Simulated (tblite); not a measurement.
## Frequency calculation, with input and output: C$_{5}$H$_{7}$OSSi

C$_{5}$H$_{7}$OSSi, multiplicity 2, SMILES [CH2]c1ccc(S[SiH3])o1, computed with GFN2-xTB harmonic vibrations, gas phase (tblite 0.8.0).

It belongs to a series of runs on one base structure; here: X = H replaced by SSiH3.

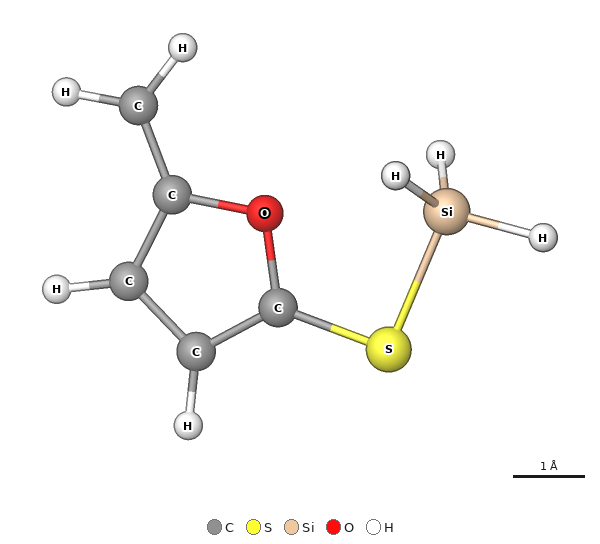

Figure 1. The structure as given in the input (ball-and-stick view, seen at a tilt). Bond lengths as drawn: C–C 1.36 to 1.42 Å, C–H 1.07 Å, C–O 1.36 to 1.38 Å, C–S 1.72 Å, H–Si 1.45 to 1.46 Å and S–Si 2.18 Å.

**The input**
```
{"job": {"kind": "ir", "xc": "GFN2-xTB", "basis": "xTB"}, "charge": 0, "multiplicity": 2}
C     -2.248807     0.887218    -0.733069
C     -1.327091    -0.081369    -0.496719
C     -1.441458    -1.492482    -0.447495
C     -0.179540    -2.002525    -0.166309
C      0.665159    -0.917161    -0.050702
S      2.346112    -0.786558     0.281156
Si     2.377815     1.389100     0.169558
O     -0.008136     0.243930    -0.246809
H     -1.973581     1.924018    -0.731270
H     -3.269065     0.622104    -0.925729
H     -2.347509    -2.040802    -0.600404
H      0.110383    -3.027092    -0.055954
H      3.786869     1.639542     0.436662
H      1.993714     1.758139    -1.182925
H      1.510720     1.891926     1.222441
```

The first line tells a small driver script what to run in tblite; the rest is the geometry in Å.

Run on 1 CPU thread, shared host.

Command:
```bash
OMP_NUM_THREADS=1 python <driver script> task.json out
```

**Output**
```
mode    cm-1     km/mol
  1      53.7      3.21
  2     101.9      7.75
  3     146.3      0.28
  4     244.6      3.97
  5     253.6      0.50
  6     268.8      0.56
  7     374.2      2.09
  8     464.3      2.36
  9     486.1     72.07
 10     524.3      0.36
 11     549.2     60.13
 12     584.0      3.10
 13     593.1     34.56
 14     620.1      5.36
 15     690.8      4.13
 16     712.5     45.71
 17     741.3    188.66
 18     743.6      6.36
 19     775.7    146.56
 20     783.5    372.41
 21     827.4      4.84
 22     908.7     10.87
 23     920.6      3.33
 24     953.0     13.73
 25    1035.6     18.86
 26    1144.5      4.94
 27    1183.1     44.67
 28    1268.4     32.34
 29    1376.3      7.32
 30    1383.4      3.64
 31    1455.9     50.29
 32    1556.0     23.18
 33    2338.1    232.52
 34    2347.0     42.99
 35    2350.5    284.03
 36    3145.1      1.81
 37    3183.2      7.05
 38    3189.0     15.52
 39    3193.9     14.05
```

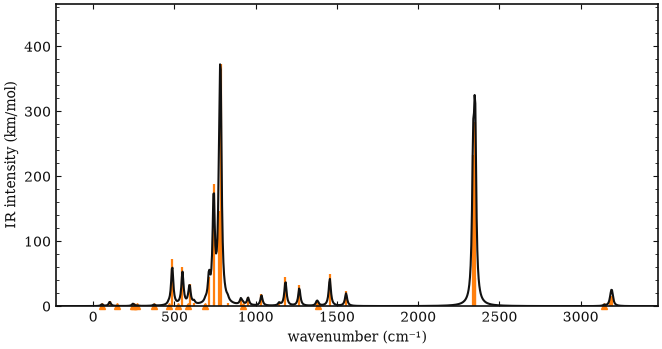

Figure 2. Harmonic infrared spectrum, unscaled: sticks (degenerate modes added up, dark ones marked on the axis) with a Lorentzian envelope of 16 cm⁻¹ full width, scaled to the tallest stick. 39 modes from 54 to 3194 cm⁻¹, none imaginary. The strongest line is at 784 cm⁻¹ (372 km/mol).

**Summary**

| quantity | value |
| --- | --- |
| outcome | converged |
| total energy | −633.7668 eV |
| zero-point energy | 62.1450 kcal/mol |
| peak memory | 0.18 GiB |

Timing: the GFN2-xTB harmonic vibrations run behind this (15 atoms in its input) needed 0.49 s on one thread of Arm Neoverse V2. The machine was shared with other jobs, which can slow a run.
